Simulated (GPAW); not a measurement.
# Eigenchannels: Ru chain with one Na atom in line

The transmission of a Ru chain with one Na atom in line is taken apart here into eigenchannels, independent ways through the junction (PBE in GPAW, DZP basis). They are numbered by size at each energy, so that one number can stand for different waves at different energies. Both spins are treated alike.

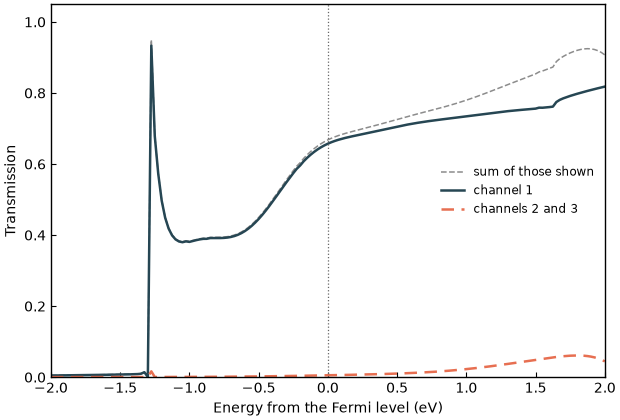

At the Fermi level channel 1, channel 2 and channel 3 pass 0.66, 0.01 and 0.01 of an electron wave for each spin; at low temperature practically all the current takes one of them. The leads are straight, evenly spaced chains, which a free chain of such atoms needn't be.

Values given without a source come from calculations.

Cost of the run (GPAW, transmission, PBE, LCAO, NaRu16, 17 atoms, k-mesh 1×1×2, basis dzp, transverse mesh 1×1): 4.3 min of wall time on 1 thread of Arm Neoverse V2, shared host.
